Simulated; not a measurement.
CH₆F₂OSi

```yaml
atoms:
  - { symbol: Si, position_ang: [0.2630, 0.2935, 1.2618] }
  - { symbol: O, position_ang: [0.4181, -0.0377, -0.4850] }
  - { symbol: C, position_ang: [-0.5654, -0.0823, -1.5234] }
  - { symbol: F, position_ang: [-0.9159, 1.3744, 0.9965] }
  - { symbol: F, position_ang: [-0.5866, -0.7926, 2.0644] }
  - { symbol: H, position_ang: [1.1831, 1.1605, 2.0198] }
  - { symbol: H, position_ang: [1.1129, -0.7937, -0.0456] }
  - { symbol: H, position_ang: [1.5064, -0.8685, 1.0356] }
  - { symbol: H, position_ang: [-0.0543, -0.0024, -2.4816] }
  - { symbol: H, position_ang: [-1.1277, -1.0151, -1.4665] }
  - { symbol: H, position_ang: [-1.2336, 0.7639, -1.3762] }
```

A transition-state structure; geometry: PBE0-D4/def2-TZVP.

All numbers below come from RKS PBE0-D4/def2-TZVPP.

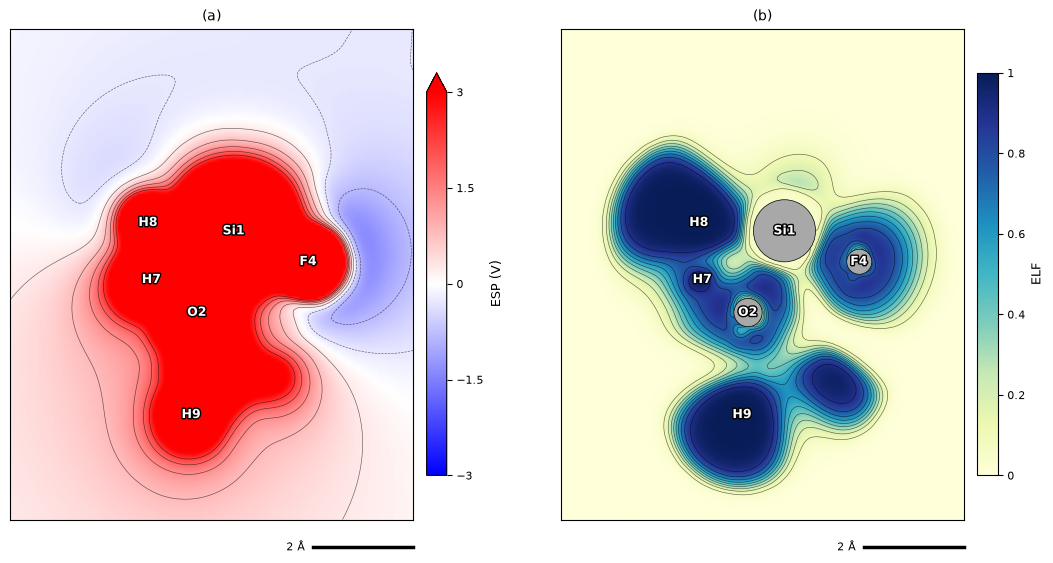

Figure 1. (a) molecular electrostatic potential; (b) ELF on the plane of atoms Si1, O2 and H7. Grey discs cover the atomic cores in the ELF map.

**Interpret the plot.**

- The section cuts through Si, O, F and H sites.
- Si–F (1.62 Å): the ELF peaks at about 0.85 in the valence shell of F, 0.6 Å from its nucleus, and is about 0.55 at the midpoint.
- Si–O (1.78 Å): the ELF peaks at about 0.90 between the atoms: a polar covalent bond.
- O–H (1.12 Å): the ELF climbs to about 0.95 towards the hydrogen, as it does in any bond to H.
- The ELF also peaks beside F4, away from the bonds: lone-pair regions.
- In this plane, outside the dense part of the molecule, the potential is most negative (−1.4 V) near F4.

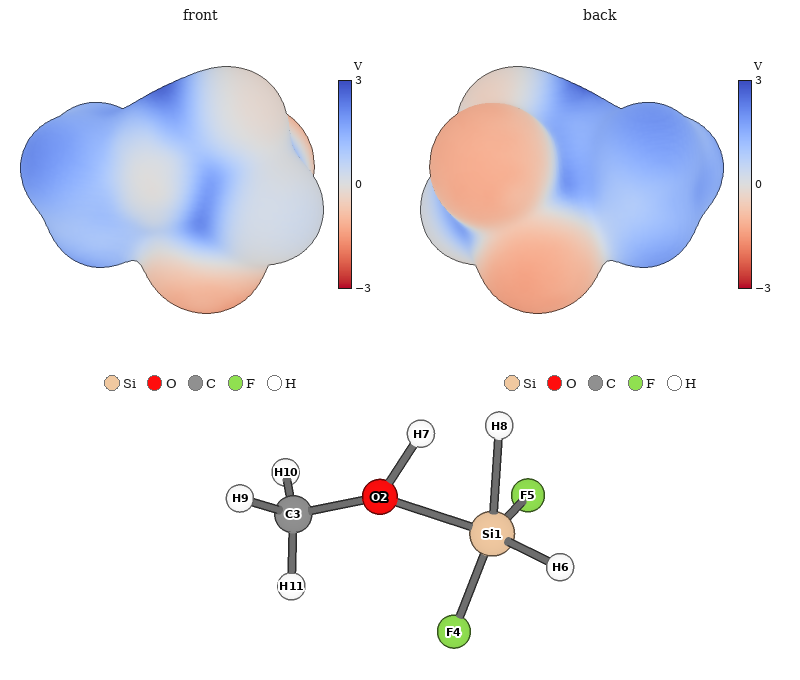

Figure 2. The electrostatic potential painted on the density surface at 0.004 e/bohr³, seen from the front and from behind; the colour scale runs from red (negative) to blue (positive). The bare structure is drawn below in the same view.

**Where is the surface potential most negative and most positive?**

The most negative region (about −1.3 V) lies over F4, the most positive (about +2.5 V) over H7.

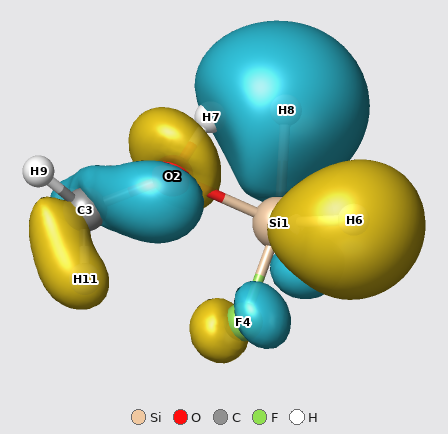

Figure 3. The HOMO at ±0.08 Å⁻³ᐟ² (yellow and cyan are the two phases), seen across its widest extent.

**Describe this orbital and give its energy.**

Its weight (Hirshfeld) is mainly on H8 (about 30 %), Si1 (about 20 %), O2 (about 15 %), H6 (about 15 %) and H7 (about 10 %). Its energy is −8.05 eV.

Time and hardware: the PBE0-D4/def2-TZVPP run behind this (11 atoms in its input) took 1.6 s (wall time) on 8 threads of Arm Neoverse V1. The command was `dft run in.yaml --threads 8 --pin off --events-out ev --progress --plain --max-ram 19148MiB`. The host was shared with other jobs. The program was a development build.
